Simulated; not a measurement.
# States layer by layer in 1T-NbS₂ under 1T-PbCl₂

The density of states of 1T-NbS₂ under 1T-PbCl₂, projected onto the atoms of each layer (r²SCAN-D4, 18 × 18 k-points in the plane). Symbols along the top name the layers, the dashed line is the Fermi level. The brightest or darkest 1 % of values share one colour.

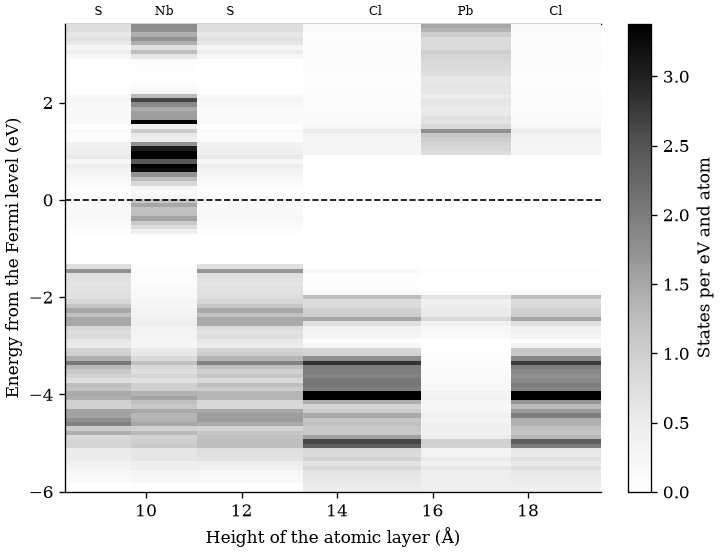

Within 1 eV of the Fermi level the Nb layer at 10.4 Å has the most states, 1.38 per eV and atom, and the Cl layers at 14.8 and 18.6 Å the fewest, 0.01. Only some of the empty bands were computed, so the map stops below the last of them and may lack states near its top. Spin–orbit coupling is left out. Both sheets share one cell in the plane, so at least one of them is strained.

The run (SCF, bands and DOS, r2SCAN-D4, spin-polarised, NbPbS2Cl2, 6 atoms, k-mesh 18×18×1, cutoff 500 eV) took 1.9 min on 4 threads of Arm Neoverse V1, shared host.
